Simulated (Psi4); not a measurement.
## Run report: SiHClF$_{2}$, single-point calculation

System: SiHClF$_{2}$, SMILES F[SiH](F)Cl.
Method: HF/aug-cc-pVDZ, RHF (Psi4 1.11).

The geometry comes from this level: PBE0-D4/def2-TZVP.

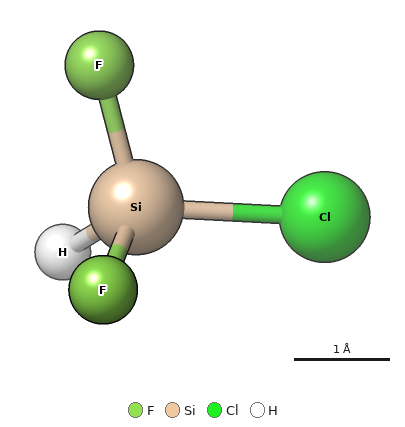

**Figure 1.** The structure as given in the input (ball-and-stick view, seen at a tilt).

**Input (job.dat)**
```
memory 1.6 GB

molecule {
  F     -0.339600    -0.621400     1.420100
  Si     0.095900    -0.000200     0.037800
  F     -0.033500     1.566800     0.156500
  Cl    -1.157500    -0.656000    -1.401500
  H      1.484600    -0.363000    -0.254200
  units angstrom
  symmetry c1
}

set basis aug-cc-pVDZ
set scf_type df
set damping_percentage 30

e_tot, wfn = energy("hf", return_wfn=True)
```

Launched with:
```bash
psi4 -i job.dat -o job.out -n 1
```

**The program's output**
```
Psi4 1.11 release

   => Loading Basis Set <=

    Name: AUG-CC-PVDZ
    Role: ORBITAL
    Keyword: BASIS

         ---------------------------------------------------------
                                   SCF
                              RHF Reference
                        1 Threads,   1525 MiB Core
         ---------------------------------------------------------

  ==> Geometry <==

    Molecular point group: c1
    Full point group: C1

    Geometry (in Angstrom), charge = 0, multiplicity = 1:

       Center              X                  Y                   Z               Mass
    ------------   -----------------  -----------------  -----------------  -----------------
         F            0.085955391660    -0.568924361587     1.599153971483    18.998403162730
         SI           0.521455391660     0.052275638413     0.216853971483    27.976926534650
         F            0.392055391660     1.619275638413     0.335553971483    18.998403162730
         CL          -0.731944608340    -0.603524361587    -1.222446028517    34.968852682000
         H            1.910155391660    -0.310524361587    -0.075146028517     1.007825032230

  Running in c1 symmetry.

  Rotational constants: A =      0.23504  B =      0.11649  C =      0.08597 [cm^-1]
  Rotational constants: A =   7046.43204  B =   3492.25209  C =   2577.46263 [MHz]
  Nuclear repulsion =  230.926516139271200

  Charge       = 0
  Multiplicity = 1
  Electrons    = 50
  Nalpha       = 25
  Nbeta        = 25

  ==> Algorithm <==

  SCF Algorithm Type is DF.
  DIIS enabled.
  MOM disabled.
  Fractional occupation disabled.
  Guess Type is SAD.
  Energy threshold   = 1.00e-06
  Density threshold  = 1.00e-06
  Integral threshold = 1.00e-12

  ==> Primary Basis <==

  Basis Set: AUG-CC-PVDZ
    Blend: AUG-CC-PVDZ
    Number of shells: 45
    Number of basis functions: 109
    Number of Cartesian functions: 117
    Spherical Harmonics?: true
    Max angular momentum: 2

   => Loading Basis Set <=

    Name: (AUG-CC-PVDZ AUX)
    Role: JKFIT
    Keyword: DF_BASIS_SCF

  ==> Integral Setup <==

  DFHelper Memory: AOs need 0.044 GiB; user supplied 1.118 GiB.
  SCF_SUBTYPE=INCORE selected. In-core MEM_DF algorithm will be used.
  Using in-core AOs.

  ==> MemDFJK: Density-Fitted J/K Matrices <==

    J tasked:                   Yes
    K tasked:                   Yes
    wK tasked:                   No
    Memory [MiB]:              1144
    Algorithm:                 Core
    Schwarz Cutoff:           1E-12
    Mask sparsity (%):       0.0000
    Fitting Condition:        1E-10

   => Auxiliary Basis Set <=

  Basis Set: (AUG-CC-PVDZ AUX)
    Blend: AUG-CC-PVDZ-JKFIT
    Number of shells: 148
    Number of basis functions: 460
    Number of Cartesian functions: 537
    Spherical Harmonics?: true
    Max angular momentum: 3

  Minimum eigenvalue in the overlap matrix is 6.5178888302E-04.
  Reciprocal condition number of the overlap matrix is 9.3554076858E-05.
    Using symmetric orthogonalization.

  ==> Pre-Iterations <==

  SCF Guess: Superposition of Atomic Densities via on-the-fly atomic UHF (no occupation information).

   -------------------------
    Irrep   Nso     Nmo
   -------------------------
     A        109     109
   -------------------------
    Total     109     109
   -------------------------

  ==> Iterations <==

                           Total Energy        Delta E     RMS |[F,P]|

   @DF-RHF iter SAD:  -947.44661878552506   -9.47447e+02   0.00000e+00
   @DF-RHF iter   1:  -948.03187896811176   -5.85260e-01   3.91674e-03 ADIIS/DIIS
   @DF-RHF iter   2:  -948.07845929167468   -4.65803e-02   2.44811e-03 ADIIS/DIIS/DAMP=30%
   @DF-RHF iter   3:  -947.90442254743448    1.74037e-01   4.10966e-04 ADIIS/DIIS/DAMP=30%
   @DF-RHF iter   4:  -948.07619922823687   -1.71777e-01   4.76768e-04 ADIIS/DIIS/DAMP=30%
   @DF-RHF iter   5:  -948.07054670314892    5.65253e-03   1.80466e-04 ADIIS/DIIS/DAMP=30%
   @DF-RHF iter   6:  -948.08574433837850   -1.51976e-02   6.69532e-05 DIIS/DAMP=30%
   @DF-RHF iter   7:  -948.09687300655582   -1.11287e-02   4.77078e-05 DIIS/DAMP=30%
   @DF-RHF iter   8:  -948.09819895932753   -1.32595e-03   2.41179e-05 DIIS/DAMP=30%
   @DF-RHF iter   9:  -948.09921521348474   -1.01625e-03   1.11416e-05 DIIS/DAMP=30%
   @DF-RHF iter  10:  -948.10008424169462   -8.69028e-04   5.23817e-06 DIIS/DAMP=30%
   @DF-RHF iter  11:  -948.10035777499263   -2.73533e-04   1.42530e-06 DIIS/DAMP=30%
   @DF-RHF iter  12:  -948.10067390015297   -3.16125e-04   7.25172e-07 DIIS/DAMP=30%
   @DF-RHF iter  13:  -948.10073514692317   -6.12468e-05   2.31231e-07 DIIS/DAMP=30%
   @DF-RHF iter  14:  -948.10077070020759   -3.55533e-05   2.95561e-08 DIIS/DAMP=30%
   @DF-RHF iter  15:  -948.10079222264142   -2.15224e-05   2.78107e-08 DIIS/DAMP=30%
   @DF-RHF iter  16:  -948.10080098804372   -8.76540e-06   2.85742e-08 DIIS/DAMP=30%
   @DF-RHF iter  17:  -948.10080147479403   -4.86750e-07   3.10050e-08 DIIS/DAMP=30%
  Energy and wave function converged.

  ==> Post-Iterations <==

    Orbital Energies [Eh]
    ---------------------

    Doubly Occupied:

       1A   -104.855916     2A    -68.935575     3A    -26.332860
       4A    -26.332851     5A    -10.585157     6A     -8.052416
       7A     -8.049677     8A     -8.049676     9A     -6.268240
      10A     -4.376718    11A     -4.376375    12A     -4.374401
      13A     -1.641668    14A     -1.621368    15A     -1.133924
      16A     -0.822358    17A     -0.745145    18A     -0.724497
      19A     -0.716502    20A     -0.686078    21A     -0.668995
      22A     -0.619807    23A     -0.543122    24A     -0.500936
      25A     -0.494044

    Virtual:

      26A      0.049620    27A      0.054054    28A      0.057435
      29A      0.058586    30A      0.101090    31A      0.133102
      32A      0.151062    33A      0.160018    34A      0.167225
      35A      0.170487    36A      0.208046    37A      0.223120
      38A      0.228140    39A      0.259535    40A      0.270373
      41A      0.297184    42A      0.306142    43A      0.323076
      44A      0.329049    45A      0.336139    46A      0.353995
      47A      0.356737    48A      0.372093    49A      0.380415
      50A      0.409471    51A      0.467468    52A      0.508820
      53A      0.539590    54A      0.549941    55A      0.557144
      56A      0.566299    57A      0.591919    58A      0.612553
      59A      0.635377    60A      0.668256    61A      0.680572
      62A      0.755528    63A      0.797184    64A      0.802367
      65A      0.859125    66A      0.952107    67A      0.992221
      68A      1.021979    69A      1.058353    70A      1.096658
      71A      1.110826    72A      1.241045    73A      1.365010
      74A      1.370325    75A      1.402624    76A      1.433020
      77A      1.441069    78A      1.463239    79A      1.472631
      80A      1.515896    81A      1.534804    82A      1.563263
      83A      1.567852    84A      1.588938    85A      1.602306
      86A      1.622693    87A      1.675377    88A      1.740317
      89A      1.755665    90A      1.812600    91A      1.834425
      92A      2.010830    93A      2.114257    94A      2.129209
      95A      2.191200    96A      2.244556    97A      2.346713
      98A      3.065585    99A      3.243990   100A      4.870456
     101A      4.875142   102A      4.907708   103A      4.920832
     104A      5.007493   105A      5.010214   106A      5.012597
     107A      5.020210   108A      5.072913   109A      5.074973

    Final Occupation by Irrep:
              A
    DOCC [    25 ]
    NA   [    25 ]
    NB   [    25 ]

  @DF-RHF Final Energy:  -948.10080147479403

   => Energetics <=

    Nuclear Repulsion Energy =            230.9265161392712002
    One-Electron Energy =               -1775.0379894420098026
    Two-Electron Energy =                 596.0106718279446341
    Total Energy =                       -948.1008014747940251

Computation Completed

Properties will be evaluated at   0.000000,   0.000000,   0.000000 [a0]

Properties computed using the SCF density matrix

 Multipole Moments:

 ------------------------------------------------------------------------------------
     Multipole            Electronic (a.u.)      Nuclear  (a.u.)        Total (a.u.)
 ------------------------------------------------------------------------------------

 L = 1.  Multiply by 2.5417464519 to convert [e a0] to [Debye]
 Dipole X            :         -1.5576957            2.0211936            0.4634979
 Dipole Y            :          0.5231607           -0.7283346           -0.2051739
 Dipole Z            :          0.5288255           -0.7717668           -0.2429414
 Magnitude           :                                                    0.5620918

 ------------------------------------------------------------------------------------

	total time  =          1 seconds =       0.02 minutes

    Psi4 run time: 0:00:01.62
```

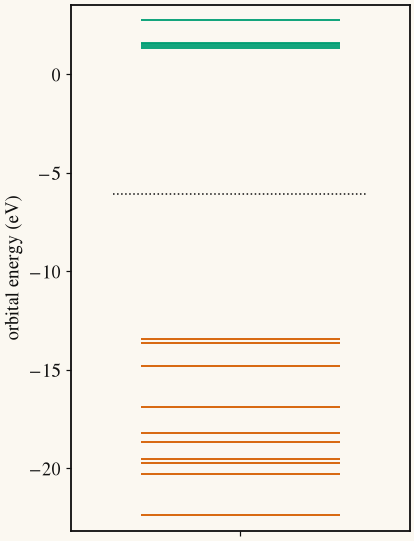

**Figure 2.** Orbital energies near the frontier; the dotted line parts filled from empty levels, and levels within 0.02 eV of each other stand side by side. Highest filled −13.44 eV, lowest empty 1.35 eV, 14.79 eV apart.

**Results in brief**

| quantity | value |
| --- | --- |
| outcome | converged |
| total energy | −948.100801 hartree |
| basis functions | 109 |
| HOMO | −13.44 eV |
| LUMO | 1.35 eV |
| dipole moment | 1.43 D |
| hardware | 1 thread of Intel Xeon (Sapphire Rapids), 16 GiB of memory available, shared host |
| wall time | 2.6 s |
| peak memory | 0.28 GiB |
